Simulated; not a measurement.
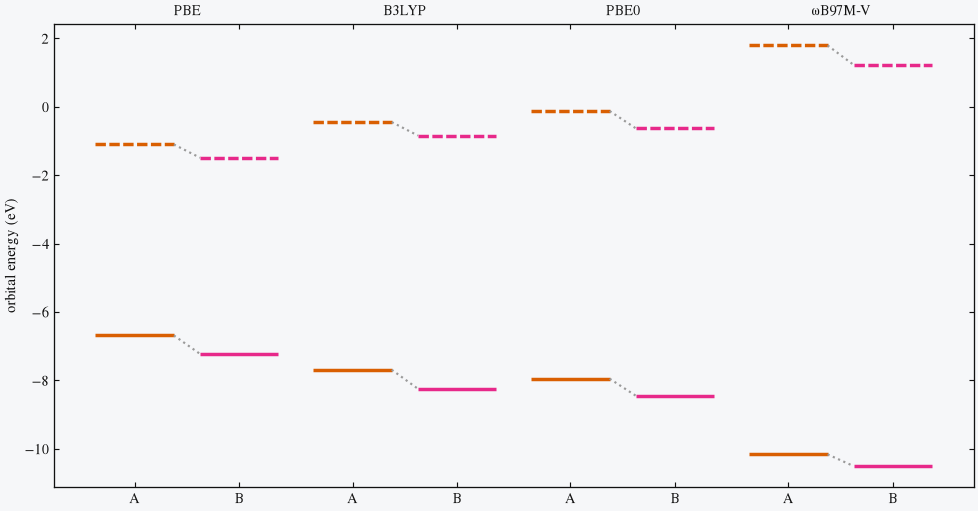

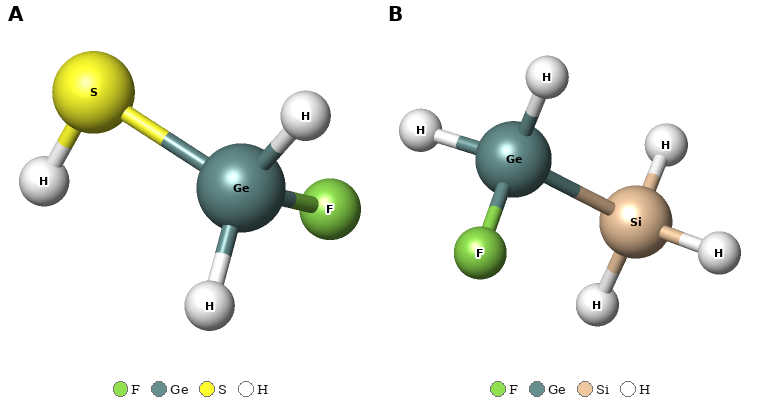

One change: A, GeH₃SF (SMILES [F][GeH2][SH]), becomes B, GeSiH₅F (SMILES [F][GeH2][SiH3]). SH on Ge is replaced by SiH₃. HOMO (solid) and LUMO (dashed) computed in def2-TZVPP at PBE0-D4/def2-TZVP geometries, both minima by their frequencies, gas phase. Empty levels above zero depend strongly on the basis.

What does the change do to HOMO and LUMO?

Answer. PBE: the HOMO falls by 0.54 eV, the LUMO falls by 0.39 eV, and the separation goes from 5.58 to 5.74 eV. B3LYP: the HOMO falls by 0.56 eV, the LUMO falls by 0.39 eV, and the separation goes from 7.24 to 7.40 eV. PBE0: the HOMO falls by 0.50 eV, the LUMO falls by 0.51 eV, and the separation goes from 7.83 to 7.82 eV. ωB97M-V: the HOMO falls by 0.34 eV, the LUMO falls by 0.57 eV, and the separation goes from 11.96 to 11.73 eV.

Do the functionals agree on the effect?

Answer. They agree on the direction for both levels; the HOMO shift lies between −0.56 and −0.34 eV and the LUMO shift between −0.57 and −0.39 eV, while the separations themselves differ by up to 6.4 eV between functionals.
